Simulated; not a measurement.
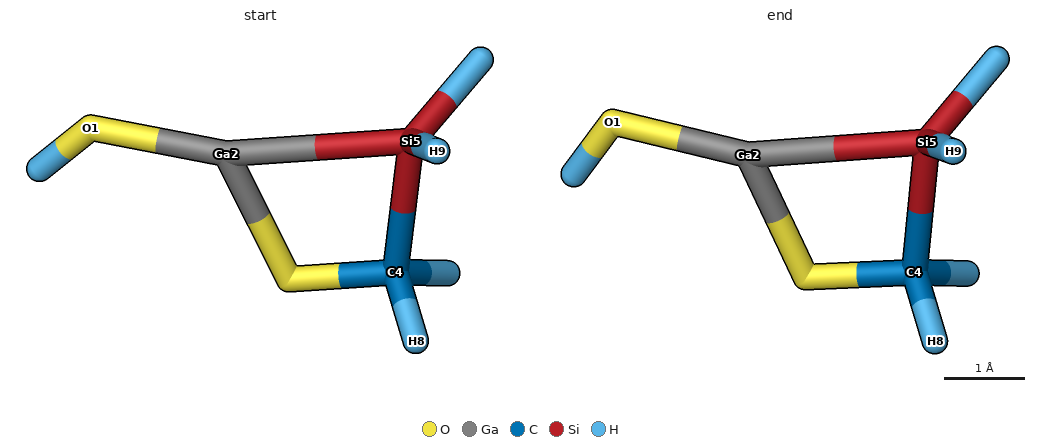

The structure of CH₅GaO₂Si before (left) and after (right) a relaxation, at one scale.

Style: stick. Shown at a tilt.

The start comes from GFN2-xTB.

The calculation used RKS PBE0-D4/def2-TZVP. Set-up: force threshold 0.005 eV/Å; at most 150 steps.

**Describe what moved and what it gained.**

The largest move after the best rigid fit is that of an H atom, 0.19 Å. Largest moves by element: H 0.19 Å, O 0.08 Å, Si 0.06 Å, Ga 0.03 Å, C 0.01 Å. Near-neighbour distances that change, for instance: Ga–Si 2.450 → 2.373 Å, Ga–O 1.902 → 1.839 Å, C–O 1.402 → 1.428 Å, C–Si 1.943 → 1.924 Å. Among the angles between lasting bonds that change: Ga–O–H 129.1° → 113.3°, O–Ga–Si 163.3° → 160.0°, O–C–Si 107.6° → 105.0°. The energy falls by 0.143 eV in 7 accepted moves (8 points after the start). Largest force component: 1.1 eV/Å at the start, 0.004 eV/Å at the end. The line search rejected the trial step at point 4 of the run, counted from 0. Cost: 21 s on 4 threads of Intel Xeon 6975P-C (shared host).
